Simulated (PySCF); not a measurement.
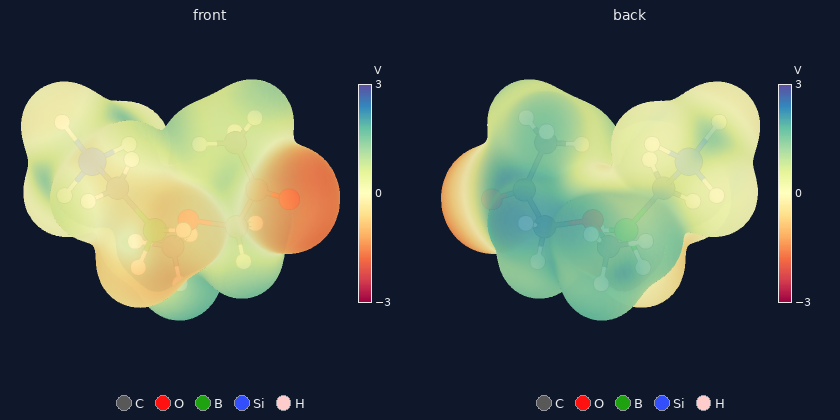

Figure 1: C$_{5}$H$_{15}$BO$_{2}$Si. The electrostatic potential painted on the density surface at 0.004 e/bohr³, seen from the front and from behind; red is negative and blue positive.

Geometry: GFN2-xTB.

Level of theory: PBE0/pcSseg-1, SCF density, gas phase, non-relativistic in PySCF.

```json
{"atom": "C", "x (Å)": "1.9763", "y (Å)": "0.8036", "z (Å)": "1.1109"}
{"atom": "C", "x (Å)": "2.4120", "y (Å)": "-0.2383", "z (Å)": "0.1314"}
{"atom": "O", "x (Å)": "3.4133", "y (Å)": "-0.8948", "z (Å)": "0.2313"}
{"atom": "C", "x (Å)": "1.5225", "y (Å)": "-0.3677", "z (Å)": "-1.1095"}
{"atom": "O", "x (Å)": "0.1579", "y (Å)": "-0.1112", "z (Å)": "-0.8251"}
{"atom": "C", "x (Å)": "-0.5879", "y (Å)": "0.0898", "z (Å)": "-2.0125"}
{"atom": "B", "x (Å)": "-0.5475", "y (Å)": "-1.3314", "z (Å)": "0.1841"}
{"atom": "C", "x (Å)": "-1.4062", "y (Å)": "-0.5715", "z (Å)": "1.3296"}
{"atom": "Si", "x (Å)": "-2.3001", "y (Å)": "1.0397", "z (Å)": "0.9127"}
{"atom": "H", "x (Å)": "1.0339", "y (Å)": "0.4955", "z (Å)": "1.5569"}
{"atom": "H", "x (Å)": "1.8026", "y (Å)": "1.7485", "z (Å)": "0.6011"}
{"atom": "H", "x (Å)": "2.7288", "y (Å)": "0.9263", "z (Å)": "1.8851"}
{"atom": "H", "x (Å)": "1.8847", "y (Å)": "0.3795", "z (Å)": "-1.8318"}
{"atom": "H", "x (Å)": "1.6579", "y (Å)": "-1.3648", "z (Å)": "-1.5466"}
{"atom": "H", "x (Å)": "-0.5073", "y (Å)": "-0.7709", "z (Å)": "-2.6832"}
{"atom": "H", "x (Å)": "-1.6261", "y (Å)": "0.2268", "z (Å)": "-1.7257"}
{"atom": "H", "x (Å)": "-0.2276", "y (Å)": "0.9875", "z (Å)": "-2.5242"}
{"atom": "H", "x (Å)": "0.4083", "y (Å)": "-1.9022", "z (Å)": "0.6009"}
{"atom": "H", "x (Å)": "-1.1991", "y (Å)": "-1.9785", "z (Å)": "-0.5691"}
{"atom": "H", "x (Å)": "-0.7879", "y (Å)": "-0.3767", "z (Å)": "2.2121"}
{"atom": "H", "x (Å)": "-2.1647", "y (Å)": "-1.2767", "z (Å)": "1.6787"}
{"atom": "H", "x (Å)": "-3.3537", "y (Å)": "0.8425", "z (Å)": "-0.0959"}
{"atom": "H", "x (Å)": "-1.3742", "y (Å)": "2.0580", "z (Å)": "0.3846"}
{"atom": "H", "x (Å)": "-2.9274", "y (Å)": "1.6066", "z (Å)": "2.1116"}
```

Describe the electrostatic potential map.

The most negative region (about −1.7 V) lies over O3, the most positive (about +2.1 V) over H13 and H17. O3 is a likely acceptor of a hydrogen bond.

What dipole moment does the calculation give?

Its dipole moment is 4.05 D.

The PBE0/pcSseg-1 NMR shielding run behind this (24 atoms in its input) needed 57 s of wall time on one thread of Arm Neoverse V2, with a peak memory of 1.1 GiB. The host was shared, so the time is rough.
